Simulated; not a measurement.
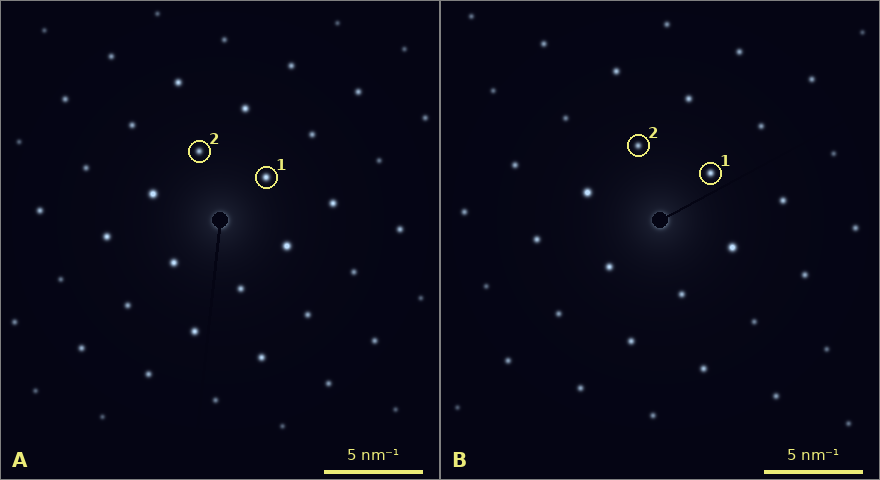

Kinematic electron diffraction patterns (300 kV, B = 0.5 Å², same scale) along [101] of the run's own cell, for the start and the end of one relaxation of WF2 with the program, DFT PBE+U, scalar-relativistic, plane waves, PAW. k mesh 12×12×8. The start is a generated model structure, and the relaxation ends in the nearest stationary point of its symmetry, not necessarily the ground state. Spot 1 is 0 -1 0 and spot 2 is 1 -1 -1 in both.

Start structure:

```
CELL_PARAMETERS angstrom
3.27572 0.00000 0.00000
-1.63786 2.83686 0.00000
0.00000 0.00000 5.55446
ATOMIC_POSITIONS crystal
W 0.00000 0.00000 0.00000
F 0.33333 0.66667 0.22300
F 0.66667 0.33333 0.77700
```

**Which pattern belongs to the start structure, and which to the relaxed one?**

B is the start: its cell gives d(1) = 2.837 Å, d(2) = 2.526 Å and an angle of 63.6°. A is the relaxed structure, with d(1) = 3.114 Å (+9.8 %), d(2) = 2.725 Å (+7.9 %) and 64.1°.

**Name reflections whose intensity changes strongly on relaxation.**

2 -1 -2 goes from 7 to 17 % of the strongest spot; 1 1 -1 goes from 28 to 49 % of the strongest spot.

**Summarise the relaxation behind the change.**

The volume changed by +22.1 % to 21.01 Å³ an atom; with the mean shift removed, the atoms moved by up to 0.37 Å relative to the cell; the space group stayed P-3m1 (No. 164); the free energy fell by 81 meV an atom. Relaxed cell: a = 3.596 Å, b = 3.596 Å, c = 5.628 Å, α = 90.00°, β = 90.00°, γ = 120.00°.
